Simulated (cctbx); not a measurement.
# Structure factors of Al₂Au: free atoms against the crystal

Al₂Au, cubic, space group Fm3̄m (No. 225), with a = 6.067 Å. Static structure factors of the conventional cell, from a density by PBE in GPAW (a 450 eV cutoff and 7 × 7 × 7 k-points), are set against those of free spherical atoms at the same places. The geometry is the one relaxed with PBE. The right panel gives the relative changes of the structure factors for X-rays and for electrons, without the weakest reflections.

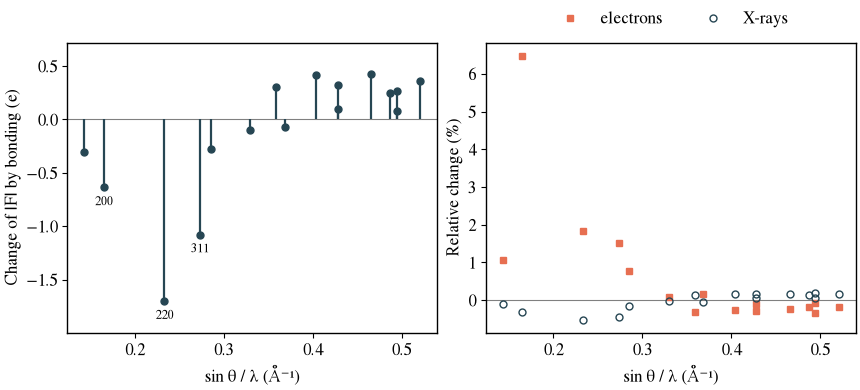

Among the reflections shown the largest change is on 220: |F| goes from 327.53 to 325.83 e, a change of −0.5 %. Past 0.33 Å⁻¹ no reflection shown changes by more than 0.43 e. The outer electrons, which bonding moves, are spread out in space, so they scatter to low angles; the compact cores rule the rest. Electrons feel the nuclei and the electrons together, and at low angles the two nearly cancel, so the same change of density weighs more: for electrons the structure factor of 200 changes by 6.5 %, for X-rays by −0.3 %.

Whether Al₂Au takes this structure at room conditions isn't tested here.

Unless a measurement is named, the values are calculated.

Measured cost of this study's runs, whether or not they are used above (Al2Au), all on 1 thread of Intel Xeon at 2.80GHz (Skylake/Cascade Lake), shared host:

| program | run | level | atoms | k-mesh | cutoff | wall time |
| --- | --- | --- | --- | --- | --- | --- |
| GPAW | SCF and density | PBE | 3 | 7×7×7 | 450 eV | 27 s |
| cctbx | structure factors | – | – | – | – | 1.3 s |

Each time is that of one step. Some steps read the files of earlier runs, which need not all be listed here.
